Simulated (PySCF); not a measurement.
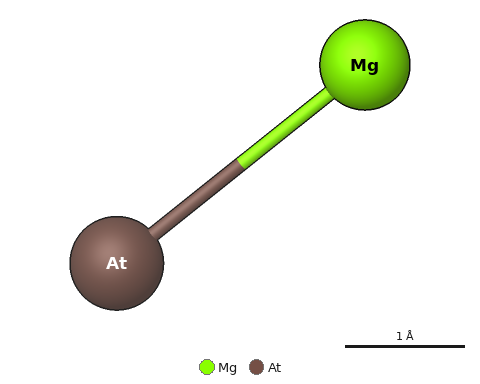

A diatomic species, drawn at its CCSD(T)/def2-SVP (UHF) bond length. State: neutral, doublet. Singly occupied orbitals: σ↑. Program: PySCF 2.14.0; Mg def2-SVP, At def2-SVP with ECP60; scalar-relativistic core potentials.

Give the equilibrium distance, the harmonic wavenumber and the dissociation energy to ground-configuration atoms with CAM-B3LYP/aug-cc-pVDZ(-PP) (UKS); CCSD(T)/def2-SVP (UHF); LDA/aug-cc-pVDZ(-PP) (UKS); M06-2X/aug-cc-pVDZ(-PP) (UKS); MP2/def2-SVP (UHF); PBE0/aug-cc-pVDZ(-PP) (UKS); PBE0/def2-SVP (UKS); SCS-MP2/aug-cc-pVDZ(-PP) (UHF); r2SCAN/def2-SVP (UKS).

The species is MgAt.

```csv
level,r_e (Å),ω_e (cm⁻¹),D_e (eV)
CAM-B3LYP/aug-cc-pVDZ(-PP) (UKS),2.686,282,1.83
CCSD(T)/def2-SVP (UHF),2.719,284,1.75
LDA/aug-cc-pVDZ(-PP) (UKS),2.675,282,2.37
M06-2X/aug-cc-pVDZ(-PP) (UKS),2.670,286,1.73
MP2/def2-SVP (UHF),2.714,288,2.04
PBE0/aug-cc-pVDZ(-PP) (UKS),2.690,282,2.07
PBE0/def2-SVP (UKS),2.703,279,2.04
SCS-MP2/aug-cc-pVDZ(-PP) (UHF),2.700,288,1.89
r2SCAN/def2-SVP (UKS),2.705,280,2.24
```
